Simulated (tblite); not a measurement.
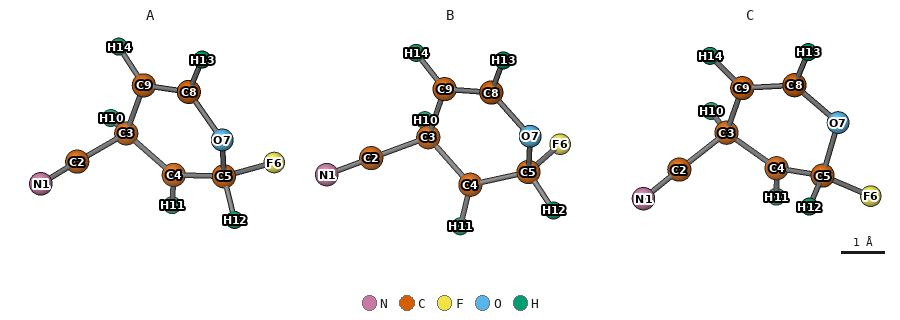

3 geometries from one relaxation of C6H5FNO (multiplicity 2), in shuffled order. Style: ball-and-stick. Shown at a tilt.

These are results of GFN2-xTB geometry optimisation, gas phase in tblite, not measurements. 

Q: Order the frames from highest to lowest energy.

A: C, A, B. They are steps 0, 69, 107, at +19.3 kJ/mol, +5.49 kJ/mol relative to the last. The largest move after the best rigid fit is that of F6, 1.34 Å. By element the largest moves are F 1.34 Å, H 1.20 Å, N 0.74 Å, C 0.61 Å, O 0.53 Å. Some distances before and after: C5–F6 1.357 → 1.420 Å, C5–O7 1.434 → 1.384 Å, C2–C3 1.484 → 1.454 Å, C4–C5 1.499 → 1.472 Å. Bond angles that change, for instance: F6–C5–H12 107.8° → 104.5°, C4–C3–H10 107.5° → 110.6°, C4–C5–H12 110.8° → 113.5°. After 107 geometry steps the energy has fallen by 19.3 kJ/mol.

Run time: the GFN2-xTB geometry optimisation behind this (14 atoms in its input) took 0.51 s of wall time on one thread of Arm Neoverse V2, with a peak memory of 0.18 GiB. The host was shared, so the time is rough.
